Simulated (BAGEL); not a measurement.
# C3H5Cl (1-chloro-1-propene(Z)): RI-MP2/cc-pVDZ (density fitting with qzvpp-jkfit)

Aim: the energy change on altering one bond length of C3H5Cl (1-chloro-1-propene(Z)) at RI-MP2/cc-pVDZ (density fitting with qzvpp-jkfit), from 2 runs. 

The calculation is run with BAGEL 1.2.2.

## Step 1: The system as given

C3H5Cl has 9 atoms, charge 0, and is taken as a singlet. SMILES: `C/C=C\Cl`. The coordinates come from a GFN2-xTB relaxation.

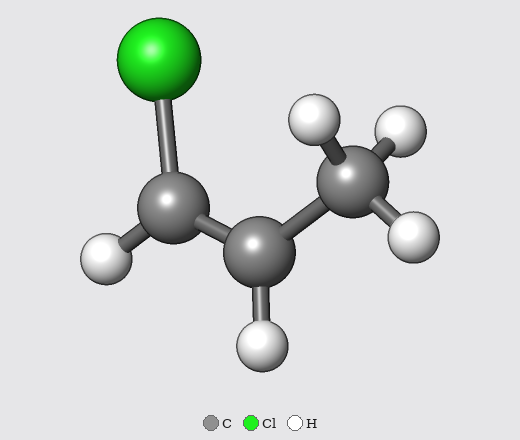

The structure, seen from a chosen angle (carbon grey, chlorine green, hydrogen white).

## Step 2: A single-point energy at RI-MP2/cc-pVDZ (density fitting with qzvpp-jkfit)

mp2.json reads:

```json
{ "bagel": [

{
  "title": "molecule",
  "basis": "cc-pvdz.json",
  "df_basis": "qzvpp-jkfit",
  "angstrom": "true",
  "geometry": [
    { "atom": "C", "xyz": [      -0.033910,       0.957710,      -0.614560 ] },
    { "atom": "C", "xyz": [       0.580520,      -0.195560,       0.107930 ] },
    { "atom": "C", "xyz": [      -0.106820,      -1.136210,       0.733580 ] },
    { "atom": "Cl", "xyz": [      -1.830200,      -1.137480,       0.788740 ] },
    { "atom": "H", "xyz": [      -0.689930,       0.600050,      -1.407260 ] },
    { "atom": "H", "xyz": [      -0.644450,       1.547920,       0.068060 ] },
    { "atom": "H", "xyz": [       0.727880,       1.597630,      -1.048940 ] },
    { "atom": "H", "xyz": [       1.658250,      -0.265500,       0.119680 ] },
    { "atom": "H", "xyz": [       0.338660,      -1.968580,       1.252780 ] }
  ]
},

{
  "title": "hf",
  "charge": 0
},

{
  "title": "mp2",
  "charge": 0,
  "ncore": 8
}

]}
```

The basis set cc-pVDZ is read from a file made from the Basis Set Exchange's data (not shown).

The run is started by

```sh
$ BAGEL_NUM_THREADS=1 BAGEL mp2.json > mp2.out
```

What it wrote:

```text
* using 1 threads per process

  ===============================================================
  ===============================================================

  *** Geometry ***

  { "atom" : "C", "xyz" : [     -0.064081,      1.809810,     -1.161350 ] },
  { "atom" : "C", "xyz" : [      1.097024,     -0.369555,      0.203958 ] },
  { "atom" : "C", "xyz" : [     -0.201861,     -2.147126,      1.386265 ] },
  { "atom" : "Cl", "xyz" : [     -3.458577,     -2.149526,      1.490503 ] },
  { "atom" : "H", "xyz" : [     -1.303779,      1.133930,     -2.659336 ] },
  { "atom" : "H", "xyz" : [     -1.217834,      2.925145,      0.128615 ] },
  { "atom" : "H", "xyz" : [      1.375494,      3.019083,     -1.982209 ] },
  { "atom" : "H", "xyz" : [      3.133638,     -0.501722,      0.226162 ] },
  { "atom" : "H", "xyz" : [      0.639975,     -3.720077,      2.367411 ] },

  Number of auxiliary basis functions:      443

  Since a DF basis is specified, we compute 2- and 3-index integrals:
    o Being stored without compression. Storage requirement is 0.026 GB

  Number of basis functions:       85
  Number of electrons      :       40

    * METHOD: MOLECULE                             0.14

  *** RHF ***

  === Nuclear Repulsion ===
   147.8611517779

      * DIIS with orbital gradients will be used.

  === RHF iteration (cc-pvdz.json) ===
      0       -575.88924239          0.01283264           0.05
      1       -575.98649095          0.00552906           0.04
      2       -576.00047645          0.00169189           0.04
      3       -576.00222833          0.00043054           0.04
      4       -576.00233667          0.00009802           0.04
      5       -576.00234842          0.00004127           0.04
      6       -576.00235049          0.00001411           0.04
      7       -576.00235074          0.00000482           0.04
      8       -576.00235077          0.00000132           0.04
      9       -576.00235077          0.00000063           0.04
     10       -576.00235077          0.00000020           0.04
     11       -576.00235077          0.00000007           0.04
     12       -576.00235077          0.00000002           0.03
     13       -576.00235077          0.00000001           0.04
    * SCF iteration converged.

    * Permanent dipole moment:
           (   -0.662561,    -0.190251,     0.143599) a.u.

    * METHOD: HF                                   0.64

  *** RHF ***

  === Nuclear Repulsion ===
   147.8611517779

      * DIIS with orbital gradients will be used.

  === RHF iteration (cc-pvdz.json) ===
      0       -576.00235077          0.00000000           0.04
    * SCF iteration converged.

    * Permanent dipole moment:
           (   -0.662561,    -0.190251,     0.143599) a.u.

  === DF-MP2 calculation ===

    * freezing 8 orbitals
    * 3-index integral transformation done
    * assembly done

      MP2 correlation energy:   -0.5474167013      0.03

      MP2 total energy:       -576.5497674702

    * METHOD: MP2                                  0.14

  ===============================================================
```

Wall time 1.2 s (1 thread of Intel Xeon 6975P-C (Granite Rapids), shared host); peak memory 0.1 GiB.

## Step 3: The distorted shape, same level

job.json reads:

```json
{ "bagel" : [

{
  "title" : "molecule",
  "basis" : "cc-pvdz.json",
  "df_basis" : "qzvpp-jkfit",
  "angstrom" : true,
  "geometry" : [
    { "atom" : "C", "xyz" : [       0.294096,       1.136538,      -0.218215 ] },
    { "atom" : "C", "xyz" : [       0.908526,      -0.016732,       0.504275 ] },
    { "atom" : "C", "xyz" : [       0.221186,      -0.957382,       1.129925 ] },
    { "atom" : "Cl", "xyz" : [      -1.502194,      -0.958652,       1.185085 ] },
    { "atom" : "H", "xyz" : [      -0.689930,       0.600050,      -1.407260 ] },
    { "atom" : "H", "xyz" : [      -0.316444,       1.726748,       0.464405 ] },
    { "atom" : "H", "xyz" : [       1.055886,       1.776458,      -0.652595 ] },
    { "atom" : "H", "xyz" : [       1.986256,      -0.086672,       0.516025 ] },
    { "atom" : "H", "xyz" : [       0.666666,      -1.789752,       1.649125 ] }
  ]
},

{
  "title" : "hf"
},

{
  "title" : "mp2",
  "ncore" : 8
}

]}
```

The basis set cc-pVDZ is read from a file made from the Basis Set Exchange's data (not shown).

The run is started by

```sh
$ BAGEL_NUM_THREADS=1 BAGEL job.json > job.out
```

What it wrote:

```text
* using 1 threads per process

  ===============================================================
  ===============================================================

  *** Geometry ***

  { "atom" : "C", "xyz" : [      0.555761,      2.147746,     -0.412367 ] },
  { "atom" : "C", "xyz" : [      1.716865,     -0.031619,      0.952942 ] },
  { "atom" : "C", "xyz" : [      0.417981,     -1.809190,      2.135249 ] },
  { "atom" : "Cl", "xyz" : [     -2.838735,     -1.811590,      2.239486 ] },
  { "atom" : "H", "xyz" : [     -1.303779,      1.133930,     -2.659336 ] },
  { "atom" : "H", "xyz" : [     -0.597992,      3.263081,      0.877598 ] },
  { "atom" : "H", "xyz" : [      1.995335,      3.357019,     -1.233226 ] },
  { "atom" : "H", "xyz" : [      3.753480,     -0.163786,      0.975146 ] },
  { "atom" : "H", "xyz" : [      1.259816,     -3.382141,      3.116395 ] },

  Number of auxiliary basis functions:      443

  Since a DF basis is specified, we compute 2- and 3-index integrals:
    o Being stored without compression. Storage requirement is 0.026 GB

  Number of basis functions:       85
  Number of electrons      :       40

    * METHOD: MOLECULE                             0.15

  *** RHF ***

  === Nuclear Repulsion ===
   146.2689682172

      * DIIS with orbital gradients will be used.

  === RHF iteration (cc-pvdz.json) ===
      0       -575.80701652          0.01225339           0.05
      1       -575.90258921          0.00583536           0.04
      2       -575.91891573          0.00173822           0.04
      3       -575.92102179          0.00037005           0.04
      4       -575.92111870          0.00011031           0.05
      5       -575.92113263          0.00004030           0.05
      6       -575.92113482          0.00001125           0.05
      7       -575.92113501          0.00000333           0.05
      8       -575.92113502          0.00000106           0.05
      9       -575.92113502          0.00000048           0.04
     10       -575.92113502          0.00000016           0.04
     11       -575.92113502          0.00000005           0.04
     12       -575.92113502          0.00000002           0.04
     13       -575.92113502          0.00000001           0.05
    * SCF iteration converged.

    * Permanent dipole moment:
           (   -0.772351,    -0.175547,    -0.095865) a.u.

    * METHOD: HF                                   0.73

  *** RHF ***

  === Nuclear Repulsion ===
   146.2689682172

      * DIIS with orbital gradients will be used.

  === RHF iteration (cc-pvdz.json) ===
      0       -575.92113502          0.00000000           0.04
    * SCF iteration converged.

    * Permanent dipole moment:
           (   -0.772352,    -0.175547,    -0.095864) a.u.

  === DF-MP2 calculation ===

    * freezing 8 orbitals
    * 3-index integral transformation done
    * assembly done

      MP2 correlation energy:   -0.5551901110      0.02

      MP2 total energy:       -576.4763251332

    * METHOD: MP2                                  0.11

  ===============================================================
```

Wall time 1.4 s (1 thread of Intel Xeon 6975P-C (Granite Rapids), shared host); peak memory 0.11 GiB.

## Step 4: Results

Level: RI-MP2/cc-pVDZ (density fitting with qzvpp-jkfit), 8 core orbitals frozen.

| quantity | value |
| --- | --- |
| first shape: total energy | -576.54977 Eh |
| first shape: correlation energy (8 core orbitals frozen) | -547.4 mEh |
| distorted shape: total energy | -576.47633 Eh |
| distorted shape: correlation energy (8 core orbitals frozen) | -555.2 mEh |
| energy change with the C1–H5 bond stretched from 1.089 to 1.634 Å | 1.998 eV |

One bond (distorted shape) is far stretched, which a spin-restricted single reference describes badly; perturbation theory on it can break down and give far too much correlation. With the C1–H5 bond stretched from 1.089 to 1.634 Å the energy rises by 2.00 eV (193 kJ/mol). The first shape isn't relaxed at this level, so the change isn't measured from a minimum. A restricted reference can't describe the breaking bond well at this length.
